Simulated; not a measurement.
# How long are the bonds of InSb₀.₇₅As₀.₂₅?

A zinc-blende alloy, InSb₀.₇₅As₀.₂₅, in a cell of 64 atoms, relaxed to a mean lattice constant of 6.523 Å. Computed with PBE (a plane-wave cutoff of 420 eV and 2 × 2 × 2 k-points). The mixed sites were filled at random, and cell and atoms were relaxed.

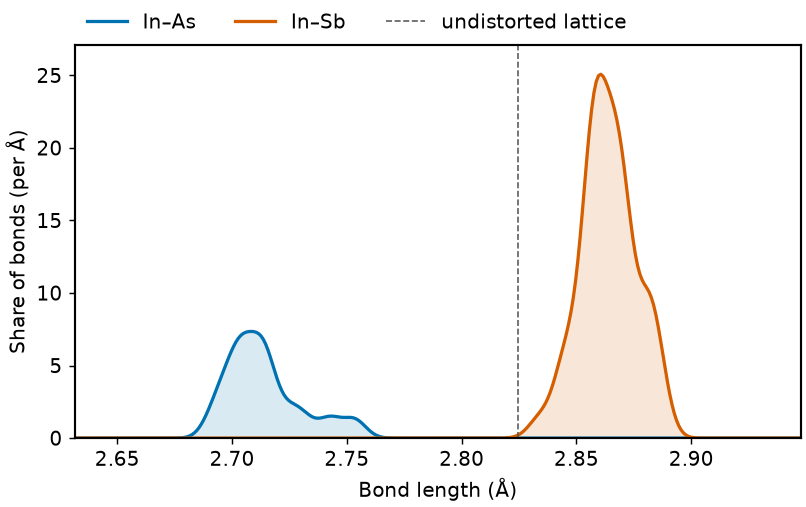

In–As bonds average 2.714 Å and In–Sb bonds 2.864 Å. On the undistorted lattice of this size all of them would measure 2.825 Å (dashed). Diffraction measures that mean lattice, while each kind of bond stays nearer to its own length. The curves are smoothed by 0.005 Å.

Run time: 18 s on 1 × NVIDIA H100 80GB HBM3 with 9 threads of AMD EPYC 7R13 (Zen 3), shared host (cell relaxation, PBE, In4Sb3As, 64 atoms, k-mesh 2×2×2, cutoff 420 eV).
